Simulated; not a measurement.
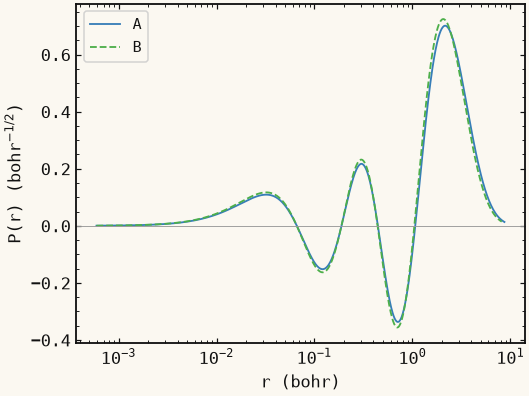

The neutral astatine atom was computed in two configurations: [Xe] 4f13 5d10 6s2 6p6 (high spin); [Xe] 4f14 5d10 6s2 6p5 (high spin). Level of theory: scalar-relativistic Kohn-Sham, LDA (Slater exchange, Perdew-Wang correlation), spin-polarised, spherical densities, finite nucleus. Computed with the in-house radial solver.

The plot shows P(r) = r R(r) of the 6p up orbital in both runs (large components where relativistic).

Which curve belongs to which run?

A is [Xe] 4f14 5d10 6s2 6p5 (high spin) (⟨r⟩ = 2.62 bohr, eigenvalue −7.07 eV); B is [Xe] 4f13 5d10 6s2 6p6 (high spin) (⟨r⟩ = 2.49 bohr, eigenvalue −7.88 eV). The orbital is smaller where the other electrons screen the nucleus less.

Of two timed runs behind this, the shorter took 0.29 s of wall time and the longer 0.3 s, on one thread (processor not recorded).
